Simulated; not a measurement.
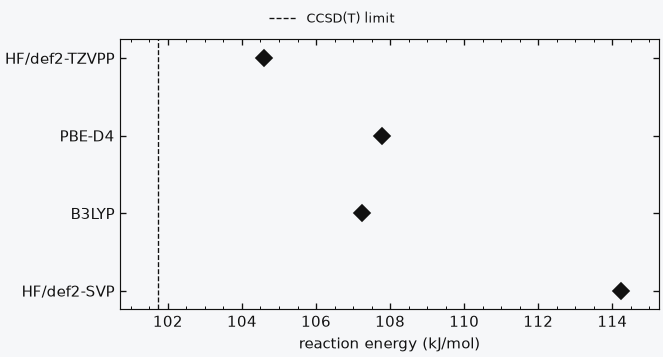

Electronic reaction energy of CH₃BClFSe (C[Se]B(F)Cl) + H₂ ([H][H]) → CH₄BClSe (C[Se]BCl) + HF (F) (SMILES in brackets) at several levels (functionals in def2-TZVPP unless a basis is named), isolated molecules at PBE0-D4 triple-zeta geometries, minima by their frequencies, no zero-point or thermal terms. The line is frozen-core CCSD(T) at the basis limit (MP2 extrapolated from triple and quadruple zeta, plus CCSD(T) less MP2 in a smaller set). No dispersion term is added to B3LYP. The distance of HF/def2-SVP to the limit includes basis error.

Which level comes closest to the line (CCSD(T) limit), and which misses most?

Answer. Closest HF/def2-TZVPP (104.6 kJ/mol), against 101.7 kJ/mol; farthest HF/def2-SVP (114.2 kJ/mol).

What do zero-point energy and temperature add?

Answer. Zero-point change 13.1 kJ/mol; at 298.15 K and 1 bar the CCSD(T) limit plus thermal terms gives an enthalpy of reaction of 113.1 and a free energy of 104.7 kJ/mol (harmonic PBE0-D4 modes, ideal gas).

Caveats: no scalar relativity up to krypton; outer-core shells are correlated without core-valence functions, which makes the correlated values less sure; one conformer of each flexible molecule.
